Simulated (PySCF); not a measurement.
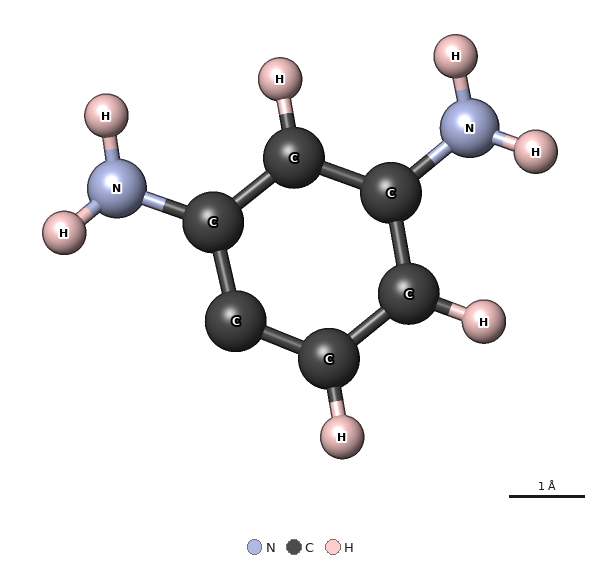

*The structure (ball-and-stick view, seen on its broad side).*

# C₆H₇N₂: EPR calculation

- system: C₆H₇N₂, multiplicity 2, SMILES Nc1[c]ccc(N)c1
- method: UKS B3LYP, pcH-1 on C H N, non-relativistic, mean-field spin-orbit, GIAO (PySCF 2.14.0)

It belongs to a series of runs on one base structure; here: H removed from aryl C.

**Input file**
```
{"job": {"kind": "epr", "basis": "pcH-1"}, "charge": 0, "multiplicity": 2}
N      2.685059    -0.325946    -0.048066
C      1.371724     0.098392     0.037500
C      1.031006     1.411835     0.274161
C     -0.239191     1.889661     0.304811
C     -1.288355     1.003169     0.070570
C     -1.009531    -0.338683    -0.180010
N     -2.040125    -1.218339    -0.486464
C      0.309735    -0.783770    -0.186663
H      3.360515     0.260437     0.415365
H      2.839250    -1.314242     0.072722
H     -0.448031     2.930627     0.502048
H     -2.309625     1.354931     0.078499
H     -1.839164    -2.194031    -0.333136
H     -2.953870    -0.939224    -0.165208
H      0.526190    -1.826827    -0.378042
```

The first line tells a small driver script what to run in PySCF; the rest is the geometry in Å.

Run as:
```bash
OMP_NUM_THREADS=1 python <driver script> task.json out
```

**Log**
```
UKS, coarse grid
  cycle   1  E = -342.22828928  |g| = 3.74e-01
  cycle   2  E = -342.21897646  |g| = 4.16e-01
  cycle   3  E = -342.29703797  |g| = 5.61e-02
  cycle   4  E = -342.29748767  |g| = 4.92e-02
  cycle   5  E = -342.29887527  |g| = 7.79e-03
  cycle   6  E = -342.29891744  |g| = 4.85e-03
  cycle   7  E = -342.29893807  |g| = 1.61e-03
  cycle   8  E = -342.29894534  |g| = 1.05e-03
  cycle   9  E = -342.29894835  |g| = 5.65e-04
UKS, final grid
  cycle   1  E = -342.29893820  |g| = 7.33e-04
  cycle   2  E = -342.29893793  |g| = 1.19e-03
  cycle   3  E = -342.29893869  |g| = 1.64e-04
  cycle   4  E = -342.29893874  |g| = 1.34e-04
  cycle   5  E = -342.29893880  |g| = 4.78e-05
  cycle   6  E = -342.29893881  |g| = 1.17e-05
E = -342.29893881 Eh   <S^2> = 0.7571 (exact 0.7500)
g shifts (ppm)      1          2          3
  rmc          -157       -157       -157
  gc             27          9         -2
  oz_so        -213        -47        692
  total        -343       -195        533
hyperfine (MHz)  atom isotope    a_iso     a_fc   dipolar eigenvalues
    0   14N       8.69       8.69     -1.27     -0.49      1.77
    1   13C       7.93       7.93    -13.49     -4.52     18.00
    2   13C     386.37     386.37    -77.58    -59.89    137.47
    3   13C      11.07      11.07    -13.33     -1.81     15.13
    4   13C      51.41      51.41     -5.65     -2.93      8.58
    5   13C      -5.64      -5.64     -5.54      1.81      3.73
    6   14N       0.59       0.59     -0.92      0.38      0.54
    7   13C      36.55      36.55     -5.02     -1.49      6.51
    8    1H      -0.88      -0.88     -5.45     -3.79      9.24
    9    1H      -1.21      -1.21     -2.51     -1.69      4.19
   10    1H      61.47      61.47     -6.79     -5.60     12.39
   11    1H      10.73      10.73     -3.08     -2.10      5.19
   12    1H      -0.19      -0.19     -1.07     -0.64      1.71
   13    1H      -0.40      -0.40     -1.03     -0.62      1.65
   14    1H      22.09      22.09     -2.78     -1.98      4.76
```

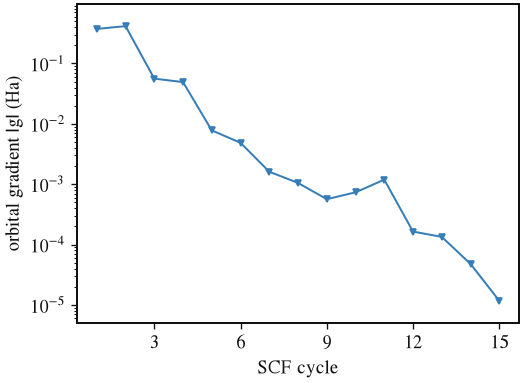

*Convergence of the self-consistent field: orbital gradient |g| against the SCF cycle.*

All cycles printed in the log are drawn one after another.

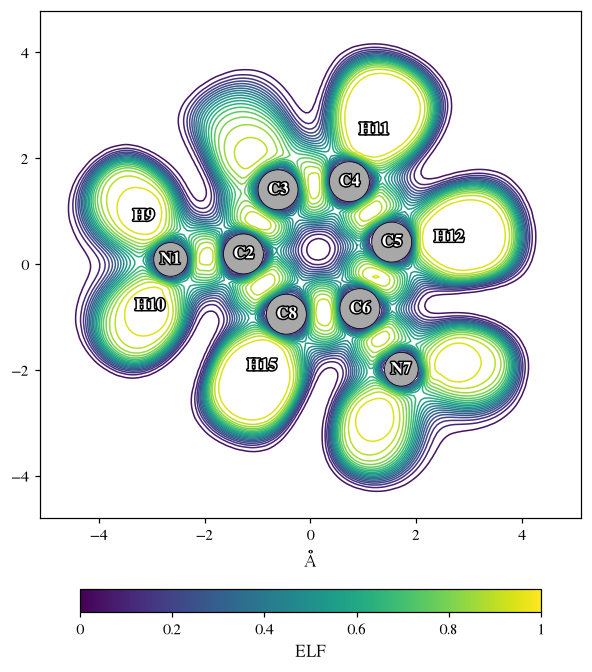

*Electron localisation function on the plane of atoms C5, C6 and C8. Grey discs, where drawn, cover atomic cores.*

Atoms in the plane: N, C and H. C–C (1.36 Å): the ELF peaks at about 0.95 between the atoms (a multiple bond by its length, whose ELF region spreads away from the axis). C–C (1.40 Å): the ELF peaks at about 0.95 between the atoms (a shared electron pair).

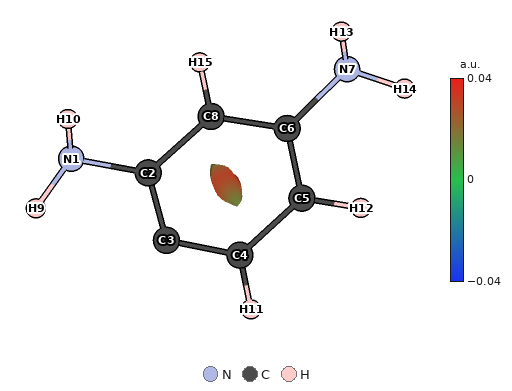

*Non-covalent interaction (NCI) plot: the surface where the reduced density gradient is 0.6, for densities under 0.05 a.u., coloured by sign(λ₂)ρ; seen at a tilt.*

**Key numbers**

```json
{"quantity": "outcome", "value": "converged"}
{"quantity": "total energy", "value": "−342.298939 hartree"}
{"quantity": "⟨S²⟩", "value": "0.757"}
{"quantity": "isotropic g", "value": "2.0023"}
{"quantity": "hardware", "value": "1 CPU thread, shared host"}
{"quantity": "wall time", "value": "71 s"}
{"quantity": "peak memory", "value": "0.96 GiB"}
```

Hardware: one thread of Arm Neoverse V1. The machine was shared with other jobs.
